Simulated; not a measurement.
# Electronic density of states of glassy 63GeO₂-37SiO₂ (mol %)

Glassy 63GeO₂-37SiO₂ (mol %). The cell has 105 atoms. It was melted and quenched with a classical force field, then relaxed with the functional used here. Computed with PBE (a plane-wave cutoff of 420 eV and the Γ point alone). The curves show what each element contributes.

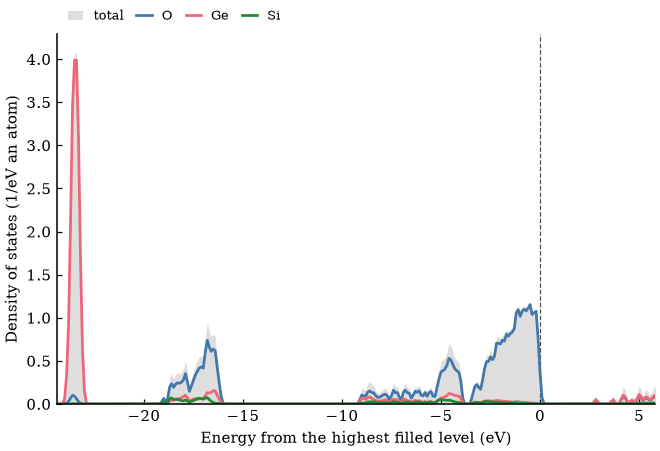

The gap between the highest filled and the lowest empty level is 2.8 eV. Only the Γ point was run; other k-points may narrow this a little. The uppermost 1.5 eV of filled states are almost all O p. The coloured curves come from projections on atomic orbitals, which miss part of the empty states. The group between −24.0 and −23.0 eV holds 10 electrons a germanium atom: the Ge d shell. The lone peak at 2.8 eV is a single level: the Γ point catches only the bottom of that band, and more k-points would fill the empty stretch above it. PBE as a rule gives too small a gap. This cell is one sample of the disorder; single levels at the edges of the gap, and with them its width, differ from sample to sample.

The run (SCF and DOS, PBE, Si13Ge22O70, 105 atoms, k-mesh 1×1×1, cutoff 420 eV) took 47 s on 4 threads of Arm Neoverse V1, shared host.
